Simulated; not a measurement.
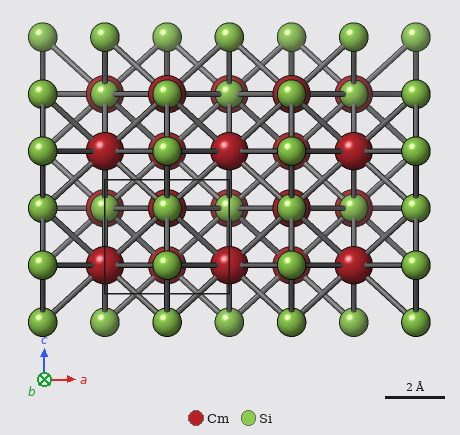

This is the input geometry for a relaxation of crystalline CmSi (built on the CrB type). The picture is a ball-and-stick view of the conventional cell (2 times the calculation's cell), repeated 2 × 1 × 2 with one cell outlined, seen along the b axis. Lengths and directions refer to the drawn axes.

Theory: DFT PBE+U, scalar-relativistic, plane waves, PAW.

Input file:
```yaml
crystal:
  lattice:
    - [2.1389289266, -5.4290116067, 0.0]
    - [2.1389289266, 5.4290116067, 0.0]
    - [0.0, 0.0, 3.9208613066]
  atoms:
    - { symbol: Cm, position: [0.8560491758, 0.1439508242, 0.25], spin: 7.64 }
    - { symbol: Cm, position: [0.1439508242, 0.8560491758, 0.75], spin: 7.64 }
    - { symbol: Si, position: [0.5700037905, 0.4299962095, 0.25] }
    - { symbol: Si, position: [0.4299962095, 0.5700037905, 0.75] }
basis:
  ecutwfc: 420
  ecutrho_ratio: 4
kpoints:
  mp_grid: { grid: [8, 8, 8] }
hamiltonian:
  xc: pbe
  hubbard: { sites: [{ species: Cm, l: f, u_eff: 2.0 }] }
scf:
  occupations: { method: gaussian, width: 0.05 }
  lower_state_search: "off"
output:
  forces: true
  stress: true
  eigenvalues: true
  populations: true
magnetization:
  spin_polarized: true
relax:
  f_tol: 0.01
  max_steps: 40
  cell: { stress_tol: 0.1, fix: [volume] }
checkpoint:
  read: start.run
  write: ck
  compress: false
  write_wavefunctions: false
  write_every: 100000
```

Command:
```bash
dft run input.yaml --threads 2 --pin off --max-ram 2662MiB --backend cpu --events-out ev --progress --plain --runs-dir out
```

### Predict the outcome.

The energy falls by 1.9 meV per cell of the calculation in 2 accepted moves (3 points after the start). Largest force component: 0.11 eV/Å at the start, 0.0042 eV/Å at the end. Pressure: −0.08 GPa at the start and −0.08 GPa at the end. The SCF was repeated once at an unchanged geometry on a basis and grid sized afresh for the cell, which shifted the energy by less than 0.05 meV per cell of the calculation at most. The largest moves relative to the cell, 0.013 Å, are those of Si3 and Si4. Si3 goes along −b. Largest moves by element: Si 0.013 Å, Cm 0.002 Å. The drawn cell changes at constant volume: a 4.278 → 4.301 Å (+0.5 %), b 10.858 → 10.834 Å (−0.2 %), c 3.921 → 3.909 Å (−0.3 %). Near-neighbour distances that change, for instance: Cm1–Si3 3.106 → 3.088 Å, Cm1–Si3 (another image) 3.158 → 3.170 Å, Si3–Si4 2.481 → 2.490 Å. The space group stays Cmcm (No. 63). The run may lie on a higher electronic state than the lowest, so the end point isn't shown to be the ground-state structure. Cost: 2.4 min on 2 threads of Arm Neoverse N1 (shared host), peak memory 0.98 GiB.

Final geometry:

```
CELL_PARAMETERS angstrom
2.15029 -5.41695 0.00000
2.15029 5.41695 0.00000
0.00000 0.00000 3.90884
ATOMIC_POSITIONS crystal
Cm 0.85626 0.14374 0.25000
Cm 0.14374 0.85626 0.75000
Si 0.57121 0.42879 0.25000
Si 0.42879 0.57121 0.75000
```
